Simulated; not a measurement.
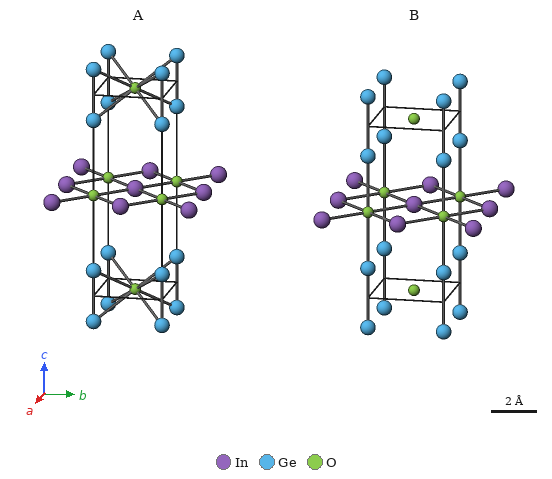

Two geometries of solid InGe2O2 (a generated structure, set up in P4/mmm) (coarse preliminary run), drawn at one scale. One is the start of a relaxation, the other its converged end. Style: ball-and-stick. Shown: the cell of the calculation, slightly off an axis.

Method: DFT PBE, scalar-relativistic, plane waves, PAW. Set-up: plane-wave cutoff 420 eV; k-point mesh 6 × 6 × 2; occupations gaussian; smearing width 0.1 eV; no spin polarisation; cell and atoms relaxed; force threshold 0.04 eV/Å; at most 70 steps.

### Which one is relaxed?

Structure A is the relaxed one. The largest moves relative to the cell, 0.43 Å, are those of Ge atoms. In and O stay in place. Cell: a = b 3.507 → 3.174 Å (−9.5 %), c 8.040 → 9.430 Å (+17.3 %). Volume −3.9 %. Among the contacts that change: Ge–O 2.633 → 3.523 Å, Ge–Ge 2.774 → 2.384 Å, Ge–O 2.841 → 2.541 Å, In–O 2.480 → 2.244 Å. The space group stays P4/mmm (No. 123). The energy falls by 1.108 eV per cell of the calculation in 9 accepted moves (12 points after the start). The largest force component goes from 0.74 to 0.0081 eV/Å. Pressure: −9.68 GPa at the start and 0.16 GPa at the end. The line search rejected the trial step at point 6 of the run. The SCF was repeated twice at an unchanged geometry on a basis and grid sized afresh for the cell, which shifted the energy by 32.0 meV per cell of the calculation at most. Cost: 110 s on 1 thread of AMD EPYC (Zen 3), with other jobs on the host, peak memory 0.42 GiB.

Limits of the set-up: the k-point mesh is coarse for a cell with partly filled bands; layers or molecules are held without a dispersion correction, so their spacing is unreliable.
